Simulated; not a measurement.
**Run report: BH$_{2}$F, molecular dynamics (part 1 of 5)**

BH$_{2}$F, computed with RKS PBE0-D4/6-31G*.

It belongs to a series of runs on one base structure; here: dynamics from the highest image of the converged band. Figures and captions count atoms from 1; the log counts them from 0 in places.

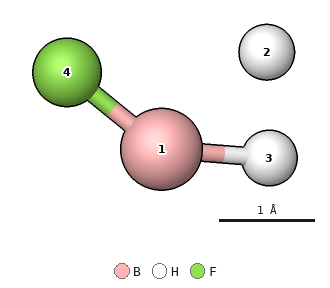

Fig. 1: The structure as given in the input (ball-and-stick view, seen at a tilt; atoms are numbered from 1 in the order of the input). Bond lengths as drawn: B–F 1.29 Å and B–H 1.22 Å.

Input file
```yaml
crystal:
  periodic: [false, false, false]
  atoms:
    - { symbol: B, position_ang: [0.238446, 2.5e-05, -0.428434] }
    - { symbol: H, position_ang: [0.647828, -5.3e-05, 1.193336] }
    - { symbol: H, position_ang: [1.267435, 2.7e-05, 0.221632] }
    - { symbol: F, position_ang: [-1.05381, 1.0e-06, -0.351435] }
basis:
  gaussian: { orbitals: "6-31G*" }
hamiltonian:
  xc: pbe0
  dispersion: d4
md:
  timestep: 0.5
  n_steps: 200
  ensemble: nve
  temperature: 300.0
  initial_velocities: maxwell_boltzmann
  seed: 7282
```

Machine: 1 thread of Arm Neoverse V1, 24 GiB of memory available, shared host.

Command:
```bash
dft run input.yaml --threads 1 --pin off --max-ram 2048MiB --backend cpu --events-out ev --progress --plain --runs-dir out
```

Log
```
Engine: dft, aarch64-unknown-linux-gnu
Functional definition: PBE0
  parameter a = 0.25
  parameter kappa = 0.804
  parameter beta = 0.06672455060314922
  exchange = (1 - a)*pbe_x(kappa = kappa, mu = beta*pi^2/3) + a*exact_x
  correlation = pbe_c(beta = beta)
368 factors; integrals over basis functions are off by at most 5.5e-4 eV
mean field evaluation 1: about -3417.7281 eV, gradient 1.9e1 eV
mean field evaluation 2: about -3417.1325 eV, gradient 2.8e1 eV
mean field evaluation 4: about -3418.2664 eV, gradient 4.2e-1 eV
mean field evaluation 8: about -3418.2664 eV, gradient 4.1e-3 eV
mean field -3418.26644142 eV, -125.6189747378 hartree, gradient 9.9e-6 eV, S^2 0.000000; 0 other end points of the search recorded, 0 dependent functions left out
the calculation of the forces begins
reference -3418.26645496 eV, -125.6189752354 hartree; 8, 8 occupied and 26, 26 virtual orbitals, 368 factors
md step     0: t =     0.00 fs  T =   300.0 K  F+E_penalty+E_count = -3418.29119567 eV  E_kin = 0.077556 eV  conserved = -3418.21363968 eV  (21 SCF iters)
these checks for a lower state are left out or cut short: starts, cluster_reference, orbital_swaps, neighbouring_geometries, increment
368 factors; integrals over basis functions are off by at most 5.4e-4 eV
mean field evaluation 16: about -3418.2657 eV, gradient 1.9e-2 eV
mean field -3418.26571398 eV, -125.6189480049 hartree, gradient 3.4e-5 eV, S^2 0.000000; 0 other end points of the search recorded, 0 dependent functions left out
the calculation of the forces begins
reference -3418.26572751 eV, -125.6189485021 hartree; 8, 8 occupied and 26, 26 virtual orbitals, 368 factors
md step     1: t =     0.50 fs  T =   297.1 K  F+E_penalty+E_count = -3418.29042568 eV  E_kin = 0.076802 eV  conserved = -3418.21362354 eV  (22 SCF iters)
[... from here on the SCF iterations and repeated set-up lines of each step are left out, up to the last step ...]
md step     2: t =     1.00 fs  T =   289.9 K  F+E_penalty+E_count = -3418.28849700 eV  E_kin = 0.074944 eV  conserved = -3418.21355339 eV  (22 SCF iters)
md step     3: t =     1.50 fs  T =   282.8 K  F+E_penalty+E_count = -3418.28655702 eV  E_kin = 0.073122 eV  conserved = -3418.21343550 eV  (22 SCF iters)
md step     4: t =     2.00 fs  T =   283.1 K  F+E_penalty+E_count = -3418.28648675 eV  E_kin = 0.073198 eV  conserved = -3418.21328835 eV  (22 SCF iters)
md step     5: t =     2.50 fs  T =   299.7 K  F+E_penalty+E_count = -3418.29060750 eV  E_kin = 0.077470 eV  conserved = -3418.21313750 eV  (22 SCF iters)
md step     6: t =     3.00 fs  T =   341.5 K  F+E_penalty+E_count = -3418.30128876 eV  E_kin = 0.088283 eV  conserved = -3418.21300531 eV  (22 SCF iters)
md step     7: t =     3.50 fs  T =   416.7 K  F+E_penalty+E_count = -3418.32061550 eV  E_kin = 0.107716 eV  conserved = -3418.21289938 eV  (22 SCF iters)
md step     8: t =     4.00 fs  T =   531.8 K  F+E_penalty+E_count = -3418.35029013 eV  E_kin = 0.137484 eV  conserved = -3418.21280586 eV  (21 SCF iters)
md step     9: t =     4.50 fs  T =   693.1 K  F+E_penalty+E_count = -3418.39186840 eV  E_kin = 0.179176 eV  conserved = -3418.21269211 eV  (23 SCF iters)
md step    10: t =     5.00 fs  T =   908.1 K  F+E_penalty+E_count = -3418.44728709 eV  E_kin = 0.234769 eV  conserved = -3418.21251833 eV  (22 SCF iters, 3 dispersion substeps)
md step    11: t =     5.50 fs  T =  1188.5 K  F+E_penalty+E_count = -3418.51949990 eV  E_kin = 0.307243 eV  conserved = -3418.21225650 eV  (23 SCF iters, 3 dispersion substeps)
md step    12: t =     6.00 fs  T =  1551.4 K  F+E_penalty+E_count = -3418.61296103 eV  E_kin = 0.401056 eV  conserved = -3418.21190536 eV  (22 SCF iters, 3 dispersion substeps)
md step    13: t =     6.50 fs  T =  2020.0 K  F+E_penalty+E_count = -3418.73370911 eV  E_kin = 0.522207 eV  conserved = -3418.21150247 eV  (22 SCF iters, 3 dispersion substeps)
md step    14: t =     7.00 fs  T =  2621.7 K  F+E_penalty+E_count = -3418.88887960 eV  E_kin = 0.677750 eV  conserved = -3418.21112989 eV  (22 SCF iters, 3 dispersion substeps)
md step    15: t =     7.50 fs  T =  3383.4 K  F+E_penalty+E_count = -3419.08559596 eV  E_kin = 0.874681 eV  conserved = -3418.21091485 eV  (22 SCF iters, 3 dispersion substeps)
md step    16: t =     8.00 fs  T =  4325.7 K  F+E_penalty+E_count = -3419.32930417 eV  E_kin = 1.118279 eV  conserved = -3418.21102493 eV  (22 SCF iters, 3 dispersion substeps)
md step    17: t =     8.50 fs  T =  5453.4 K  F+E_penalty+E_count = -3419.62145864 eV  E_kin = 1.409807 eV  conserved = -3418.21165139 eV  (22 SCF iters, 3 dispersion substeps)
md step    18: t =     9.00 fs  T =  6744.4 K  F+E_penalty+E_count = -3419.95652855 eV  E_kin = 1.743571 eV  conserved = -3418.21295769 eV  (22 SCF iters, 3 dispersion substeps)
md step    19: t =     9.50 fs  T =  8140.9 K  F+E_penalty+E_count = -3420.31958220 eV  E_kin = 2.104592 eV  conserved = -3418.21499033 eV  (21 SCF iters, 3 dispersion substeps)
md step    20: t =    10.00 fs  T =  9546.7 K  F+E_penalty+E_count = -3420.68562941 eV  E_kin = 2.468023 eV  conserved = -3418.21760633 eV  (22 SCF iters, 3 dispersion substeps)
md step    21: t =    10.50 fs  T = 10834.7 K  F+E_penalty+E_count = -3421.02144535 eV  E_kin = 2.800987 eV  conserved = -3418.22045824 eV  (22 SCF iters, 3 dispersion substeps)
md step    22: t =    11.00 fs  T = 11865.9 K  F+E_penalty+E_count = -3421.29059062 eV  E_kin = 3.067581 eV  conserved = -3418.22300962 eV  (22 SCF iters, 3 dispersion substeps)
md step    23: t =    11.50 fs  T = 12520.8 K  F+E_penalty+E_count = -3421.46142757 eV  E_kin = 3.236872 eV  conserved = -3418.22455549 eV  (21 SCF iters, 3 dispersion substeps)
md step    24: t =    12.00 fs  T = 12738.5 K  F+E_penalty+E_count = -3421.51752686 eV  E_kin = 3.293167 eV  conserved = -3418.22435976 eV  (21 SCF iters, 3 dispersion substeps)
md step    25: t =    12.50 fs  T = 12555.5 K  F+E_penalty+E_count = -3421.46795323 eV  E_kin = 3.245852 eV  conserved = -3418.22210152 eV  (21 SCF iters, 3 dispersion substeps)
md step    26: t =    13.00 fs  T = 12115.6 K  F+E_penalty+E_count = -3421.35066231 eV  E_kin = 3.132129 eV  conserved = -3418.21853292 eV  (21 SCF iters, 3 dispersion substeps)
md step    27: t =    13.50 fs  T = 11622.7 K  F+E_penalty+E_count = -3421.22021065 eV  E_kin = 3.004692 eV  conserved = -3418.21551817 eV  (21 SCF iters, 3 dispersion substeps)
md step    28: t =    14.00 fs  T = 11243.1 K  F+E_penalty+E_count = -3421.12132706 eV  E_kin = 2.906556 eV  conserved = -3418.21477083 eV  (21 SCF iters, 3 dispersion substeps)
md step    29: t =    14.50 fs  T = 11018.7 K  F+E_penalty+E_count = -3421.06477485 eV  E_kin = 2.848557 eV  conserved = -3418.21621754 eV  (21 SCF iters, 3 dispersion substeps)
md step    30: t =    15.00 fs  T = 10867.0 K  F+E_penalty+E_count = -3421.02758960 eV  E_kin = 2.809349 eV  conserved = -3418.21824036 eV  (21 SCF iters, 3 dispersion substeps)
md step    31: t =    15.50 fs  T = 10663.5 K  F+E_penalty+E_count = -3420.97611299 eV  E_kin = 2.756734 eV  conserved = -3418.21937911 eV  (21 SCF iters, 3 dispersion substeps)
md step    32: t =    16.00 fs  T = 10323.8 K  F+E_penalty+E_count = -3420.88816886 eV  E_kin = 2.668901 eV  conserved = -3418.21926769 eV  (21 SCF iters, 3 dispersion substeps)
md step    33: t =    16.50 fs  T =  9832.2 K  F+E_penalty+E_count = -3420.76012610 eV  E_kin = 2.541815 eV  conserved = -3418.21831109 eV  (21 SCF iters, 3 dispersion substeps)
md step    34: t =    17.00 fs  T =  9225.8 K  F+E_penalty+E_count = -3420.60210900 eV  E_kin = 2.385045 eV  conserved = -3418.21706434 eV  (22 SCF iters, 3 dispersion substeps)
md step    35: t =    17.50 fs  T =  8564.9 K  F+E_penalty+E_count = -3420.43009582 eV  E_kin = 2.214195 eV  conserved = -3418.21590084 eV  (22 SCF iters, 3 dispersion substeps)
md step    36: t =    18.00 fs  T =  7910.8 K  F+E_penalty+E_count = -3420.26008250 eV  E_kin = 2.045092 eV  conserved = -3418.21499093 eV  (22 SCF iters, 3 dispersion substeps)
md step    37: t =    18.50 fs  T =  7313.7 K  F+E_penalty+E_count = -3420.10510529 eV  E_kin = 1.890734 eV  conserved = -3418.21437095 eV  (21 SCF iters, 3 dispersion substeps)
md step    38: t =    19.00 fs  T =  6809.1 K  F+E_penalty+E_count = -3419.97428917 eV  E_kin = 1.760276 eV  conserved = -3418.21401314 eV  (21 SCF iters, 3 dispersion substeps)
md step    39: t =    19.50 fs  T =  6418.1 K  F+E_penalty+E_count = -3419.87308396 eV  E_kin = 1.659209 eV  conserved = -3418.21387488 eV  (22 SCF iters, 3 dispersion substeps)
md step    40: t =    20.00 fs  T =  6150.3 K  F+E_penalty+E_count = -3419.80388390 eV  E_kin = 1.589965 eV  conserved = -3418.21391919 eV  (22 SCF iters, 3 dispersion substeps)
md step    41: t =    20.50 fs  T =  6005.1 K  F+E_penalty+E_count = -3419.76655038 eV  E_kin = 1.552427 eV  conserved = -3418.21412388 eV  (22 SCF iters, 3 dispersion substeps)
md step    42: t =    21.00 fs  T =  5973.6 K  F+E_penalty+E_count = -3419.75876304 eV  E_kin = 1.544288 eV  conserved = -3418.21447516 eV  (23 SCF iters, 3 dispersion substeps)
md step    43: t =    21.50 fs  T =  6040.0 K  F+E_penalty+E_count = -3419.77642163 eV  E_kin = 1.561454 eV  conserved = -3418.21496739 eV  (23 SCF iters, 3 dispersion substeps)
md step    44: t =    22.00 fs  T =  6181.7 K  F+E_penalty+E_count = -3419.81372664 eV  E_kin = 1.598087 eV  conserved = -3418.21563996 eV  (22 SCF iters, 3 dispersion substeps)
md step    45: t =    22.50 fs  T =  6366.4 K  F+E_penalty+E_count = -3419.86237439 eV  E_kin = 1.645849 eV  conserved = -3418.21652520 eV  (22 SCF iters, 3 dispersion substeps)
md step    46: t =    23.00 fs  T =  6558.3 K  F+E_penalty+E_count = -3419.91309784 eV  E_kin = 1.695446 eV  conserved = -3418.21765140 eV  (22 SCF iters, 3 dispersion substeps)
md step    47: t =    23.50 fs  T =  6706.1 K  F+E_penalty+E_count = -3419.95262864 eV  E_kin = 1.733660 eV  conserved = -3418.21896860 eV  (22 SCF iters, 3 dispersion substeps)
md step    48: t =    24.00 fs  T =  6757.5 K  F+E_penalty+E_count = -3419.96719278 eV  E_kin = 1.746956 eV  conserved = -3418.22023672 eV  (22 SCF iters, 3 dispersion substeps)
md step    49: t =    24.50 fs  T =  6676.4 K  F+E_penalty+E_count = -3419.94687114 eV  E_kin = 1.725978 eV  conserved = -3418.22089295 eV  (22 SCF iters, 3 dispersion substeps)
md step    50: t =    25.00 fs  T =  6474.0 K  F+E_penalty+E_count = -3419.89347984 eV  E_kin = 1.673648 eV  conserved = -3418.21983136 eV  (21 SCF iters, 3 dispersion substeps)
md step    51: t =    25.50 fs  T =  6272.0 K  F+E_penalty+E_count = -3419.83736007 eV  E_kin = 1.621440 eV  conserved = -3418.21592053 eV  (21 SCF iters, 3 dispersion substeps)
md step    52: t =    26.00 fs  T =  6342.9 K  F+E_penalty+E_count = -3419.84979426 eV  E_kin = 1.639778 eV  conserved = -3418.21001608 eV  (21 SCF iters, 3 dispersion substeps)
md step    53: t =    26.50 fs  T =  7021.0 K  F+E_penalty+E_count = -3420.02245395 eV  E_kin = 1.815068 eV  conserved = -3418.20738578 eV  (21 SCF iters, 3 dispersion substeps)
md step    54: t =    27.00 fs  T =  8423.1 K  F+E_penalty+E_count = -3420.39086405 eV  E_kin = 2.177550 eV  conserved = -3418.21331374 eV  (20 SCF iters, 3 dispersion substeps)
md step    55: t =    27.50 fs  T = 10232.8 K  F+E_penalty+E_count = -3420.86947179 eV  E_kin = 2.645390 eV  conserved = -3418.22408155 eV  (20 SCF iters, 3 dispersion substeps)
md step    56: t =    28.00 fs  T = 11884.5 K  F+E_penalty+E_count = -3421.30356487 eV  E_kin = 3.072380 eV  conserved = -3418.23118534 eV  (20 SCF iters, 3 dispersion substeps)
md step    57: t =    28.50 fs  T = 12953.0 K  F+E_penalty+E_count = -3421.58069805 eV  E_kin = 3.348611 eV  conserved = -3418.23208658 eV  (21 SCF iters, 3 dispersion substeps)
md step    58: t =    29.00 fs  T = 13310.6 K  F+E_penalty+E_count = -3421.67043907 eV  E_kin = 3.441066 eV  conserved = -3418.22937336 eV  (21 SCF iters, 3 dispersion substeps)
md step    59: t =    29.50 fs  T = 13035.5 K  F+E_penalty+E_count = -3421.59550909 eV  E_kin = 3.369930 eV  conserved = -3418.22557891 eV  (21 SCF iters, 3 dispersion substeps)
md step    60: t =    30.00 fs  T = 12288.4 K  F+E_penalty+E_count = -3421.39866242 eV  E_kin = 3.176785 eV  conserved = -3418.22187703 eV  (22 SCF iters, 3 dispersion substeps)
md step    61: t =    30.50 fs  T = 11230.0 K  F+E_penalty+E_count = -3421.12178966 eV  E_kin = 2.903186 eV  conserved = -3418.21860406 eV  (21 SCF iters, 3 dispersion substeps)
md step    62: t =    31.00 fs  T = 10014.6 K  F+E_penalty+E_count = -3420.80494492 eV  E_kin = 2.588974 eV  conserved = -3418.21597133 eV  (22 SCF iters, 3 dispersion substeps)
md step    63: t =    31.50 fs  T =  8781.4 K  F+E_penalty+E_count = -3420.48422770 eV  E_kin = 2.270166 eV  conserved = -3418.21406125 eV  (22 SCF iters, 3 dispersion substeps)
md step    64: t =    32.00 fs  T =  7631.0 K  F+E_penalty+E_count = -3420.18557674 eV  E_kin = 1.972771 eV  conserved = -3418.21280539 eV  (22 SCF iters, 3 dispersion substeps)
md step    65: t =    32.50 fs  T =  6630.7 K  F+E_penalty+E_count = -3419.92626454 eV  E_kin = 1.714172 eV  conserved = -3418.21209266 eV  (22 SCF iters, 3 dispersion substeps)
md step    66: t =    33.00 fs  T =  5819.0 K  F+E_penalty+E_count = -3419.71612376 eV  E_kin = 1.504326 eV  conserved = -3418.21179813 eV  (22 SCF iters, 3 dispersion substeps)
md step    67: t =    33.50 fs  T =  5211.3 K  F+E_penalty+E_count = -3419.55902860 eV  E_kin = 1.347221 eV  conserved = -3418.21180760 eV  (22 SCF iters, 3 dispersion substeps)
md step    68: t =    34.00 fs  T =  4805.7 K  F+E_penalty+E_count = -3419.45440385 eV  E_kin = 1.242375 eV  conserved = -3418.21202906 eV  (21 SCF iters, 3 dispersion substeps)
md step    69: t =    34.50 fs  T =  4588.1 K  F+E_penalty+E_count = -3419.39850835 eV  E_kin = 1.186113 eV  conserved = -3418.21239560 eV  (22 SCF iters, 3 dispersion substeps)
md step    70: t =    35.00 fs  T =  4535.6 K  F+E_penalty+E_count = -3419.38539392 eV  E_kin = 1.172533 eV  conserved = -3418.21286133 eV  (22 SCF iters, 3 dispersion substeps)
md step    71: t =    35.50 fs  T =  4619.3 K  F+E_penalty+E_count = -3419.40757842 eV  E_kin = 1.194186 eV  conserved = -3418.21339192 eV  (22 SCF iters, 3 dispersion substeps)
md step    72: t =    36.00 fs  T =  4806.6 K  F+E_penalty+E_count = -3419.45656106 eV  E_kin = 1.242610 eV  conserved = -3418.21395109 eV  (22 SCF iters, 3 dispersion substeps)
md step    73: t =    36.50 fs  T =  5063.0 K  F+E_penalty+E_count = -3419.52338250 eV  E_kin = 1.308898 eV  conserved = -3418.21448450 eV  (22 SCF iters, 3 dispersion substeps)
md step    74: t =    37.00 fs  T =  5355.7 K  F+E_penalty+E_count = -3419.59946542 eV  E_kin = 1.384557 eV  conserved = -3418.21490882 eV  (22 SCF iters, 3 dispersion substeps)
md step    75: t =    37.50 fs  T =  5658.2 K  F+E_penalty+E_count = -3419.67787533 eV  E_kin = 1.462758 eV  conserved = -3418.21511744 eV  (22 SCF iters, 3 dispersion substeps)
md step    76: t =    38.00 fs  T =  5956.5 K  F+E_penalty+E_count = -3419.75488389 eV  E_kin = 1.539865 eV  conserved = -3418.21501924 eV  (22 SCF iters, 3 dispersion substeps)
md step    77: t =    38.50 fs  T =  6253.6 K  F+E_penalty+E_count = -3419.83128952 eV  E_kin = 1.616689 eV  conserved = -3418.21460099 eV  (22 SCF iters, 3 dispersion substeps)
md step    78: t =    39.00 fs  T =  6570.7 K  F+E_penalty+E_count = -3419.91262900 eV  E_kin = 1.698648 eV  conserved = -3418.21398102 eV  (22 SCF iters, 3 dispersion substeps)
md step    79: t =    39.50 fs  T =  6940.2 K  F+E_penalty+E_count = -3420.00757589 eV  E_kin = 1.794180 eV  conserved = -3418.21339584 eV  (22 SCF iters, 3 dispersion substeps)
md step    80: t =    40.00 fs  T =  7394.5 K  F+E_penalty+E_count = -3420.12472678 eV  E_kin = 1.911624 eV  conserved = -3418.21310292 eV  (22 SCF iters, 3 dispersion substeps)
md step    81: t =    40.50 fs  T =  7952.1 K  F+E_penalty+E_count = -3420.26907459 eV  E_kin = 2.055788 eV  conserved = -3418.21328617 eV  (22 SCF iters, 3 dispersion substeps)
md step    82: t =    41.00 fs  T =  8607.7 K  F+E_penalty+E_count = -3420.43937794 eV  E_kin = 2.225266 eV  conserved = -3418.21411152 eV  (21 SCF iters, 3 dispersion substeps)
md step    83: t =    41.50 fs  T =  9320.4 K  F+E_penalty+E_count = -3420.62548058 eV  E_kin = 2.409515 eV  conserved = -3418.21596538 eV  (21 SCF iters, 3 dispersion substeps)
md step    84: t =    42.00 fs  T =  9986.9 K  F+E_penalty+E_count = -3420.80150710 eV  E_kin = 2.581826 eV  conserved = -3418.21968129 eV  (21 SCF iters, 3 dispersion substeps)
md step    85: t =    42.50 fs  T = 10427.0 K  F+E_penalty+E_count = -3420.92215789 eV  E_kin = 2.695578 eV  conserved = -3418.22657971 eV  (21 SCF iters, 3 dispersion substeps)
md step    86: t =    43.00 fs  T = 10297.2 K  F+E_penalty+E_count = -3420.89975637 eV  E_kin = 2.662036 eV  conserved = -3418.23772041 eV  (22 SCF iters, 3 dispersion substeps)
md step    87: t =    43.50 fs  T =  9091.7 K  F+E_penalty+E_count = -3420.60022125 eV  E_kin = 2.350399 eV  conserved = -3418.24982212 eV  (22 SCF iters, 3 dispersion substeps)
md step    88: t =    44.00 fs  T =  6443.5 K  F+E_penalty+E_count = -3419.91381613 eV  E_kin = 1.665764 eV  conserved = -3418.24805205 eV  (22 SCF iters, 3 dispersion substeps)
md step    89: t =    44.50 fs  T =  2958.9 K  F+E_penalty+E_count = -3418.97738339 eV  E_kin = 0.764928 eV  conserved = -3418.21245546 eV  (22 SCF iters, 3 dispersion substeps)
md step    90: t =    45.00 fs  T =   829.2 K  F+E_penalty+E_count = -3418.38557083 eV  E_kin = 0.214358 eV  conserved = -3418.17121258 eV  (22 SCF iters, 3 dispersion substeps)
md step    91: t =    45.50 fs  T =  2036.1 K  F+E_penalty+E_count = -3418.71723198 eV  E_kin = 0.526374 eV  conserved = -3418.19085750 eV  (22 SCF iters, 3 dispersion substeps)
md step    92: t =    46.00 fs  T =  5665.4 K  F+E_penalty+E_count = -3419.70293792 eV  E_kin = 1.464613 eV  conserved = -3418.23832500 eV  (22 SCF iters, 3 dispersion substeps)
md step    93: t =    46.50 fs  T =  9180.3 K  F+E_penalty+E_count = -3420.62736719 eV  E_kin = 2.373281 eV  conserved = -3418.25408650 eV  (21 SCF iters, 3 dispersion substeps)
md step    94: t =    47.00 fs  T = 11239.0 K  F+E_penalty+E_count = -3421.15064885 eV  E_kin = 2.905512 eV  conserved = -3418.24513662 eV  (21 SCF iters, 3 dispersion substeps)
md step    95: t =    47.50 fs  T = 11924.6 K  F+E_penalty+E_count = -3421.31495336 eV  E_kin = 3.082736 eV  conserved = -3418.23221733 eV  (21 SCF iters, 3 dispersion substeps)
md step    96: t =    48.00 fs  T = 11774.3 K  F+E_penalty+E_count = -3421.26687952 eV  E_kin = 3.043889 eV  conserved = -3418.22299045 eV  (21 SCF iters, 3 dispersion substeps)
md step    97: t =    48.50 fs  T = 11245.5 K  F+E_penalty+E_count = -3421.12488041 eV  E_kin = 2.907177 eV  conserved = -3418.21770378 eV  (21 SCF iters, 3 dispersion substeps)
md step    98: t =    49.00 fs  T = 10602.2 K  F+E_penalty+E_count = -3420.95570949 eV  E_kin = 2.740883 eV  conserved = -3418.21482649 eV  (21 SCF iters, 3 dispersion substeps)
md step    99: t =    49.50 fs  T =  9999.0 K  F+E_penalty+E_count = -3420.79861039 eV  E_kin = 2.584934 eV  conserved = -3418.21367628 eV  (21 SCF iters, 3 dispersion substeps)
md step   100: t =    50.00 fs  T =  9497.4 K  F+E_penalty+E_count = -3420.66907795 eV  E_kin = 2.455277 eV  conserved = -3418.21380055 eV  (21 SCF iters, 3 dispersion substeps)
md step   101: t =    50.50 fs  T =  9087.8 K  F+E_penalty+E_count = -3420.56420978 eV  E_kin = 2.349382 eV  conserved = -3418.21482801 eV  (21 SCF iters, 3 dispersion substeps)
md step   102: t =    51.00 fs  T =  8714.2 K  F+E_penalty+E_count = -3420.46894816 eV  E_kin = 2.252791 eV  conserved = -3418.21615755 eV  (21 SCF iters, 3 dispersion substeps)
md step   103: t =    51.50 fs  T =  8306.6 K  F+E_penalty+E_count = -3420.36454687 eV  E_kin = 2.147414 eV  conserved = -3418.21713244 eV  (22 SCF iters, 3 dispersion substeps)
md step   104: t =    52.00 fs  T =  7815.1 K  F+E_penalty+E_count = -3420.23770012 eV  E_kin = 2.020348 eV  conserved = -3418.21735196 eV  (22 SCF iters, 3 dispersion substeps)
md step   105: t =    52.50 fs  T =  7230.8 K  F+E_penalty+E_count = -3420.08610997 eV  E_kin = 1.869311 eV  conserved = -3418.21679875 eV  (22 SCF iters, 3 dispersion substeps)
md step   106: t =    53.00 fs  T =  6587.9 K  F+E_penalty+E_count = -3419.91880732 eV  E_kin = 1.703104 eV  conserved = -3418.21570367 eV  (22 SCF iters, 3 dispersion substeps)
md step   107: t =    53.50 fs  T =  5951.1 K  F+E_penalty+E_count = -3419.75285064 eV  E_kin = 1.538474 eV  conserved = -3418.21437662 eV  (22 SCF iters, 3 dispersion substeps)
md step   108: t =    54.00 fs  T =  5398.7 K  F+E_penalty+E_count = -3419.60876152 eV  E_kin = 1.395661 eV  conserved = -3418.21310004 eV  (22 SCF iters, 3 dispersion substeps)
md step   109: t =    54.50 fs  T =  5006.1 K  F+E_penalty+E_count = -3419.50626573 eV  E_kin = 1.294186 eV  conserved = -3418.21207974 eV  (22 SCF iters, 3 dispersion substeps)
```

Time and hardware: the PBE0-D4/6-31G* dynamics run behind this (4 atoms in its input) needed 91 s of wall time on one thread of Arm Neoverse V1. The machine was shared with other jobs. The program was a development build.
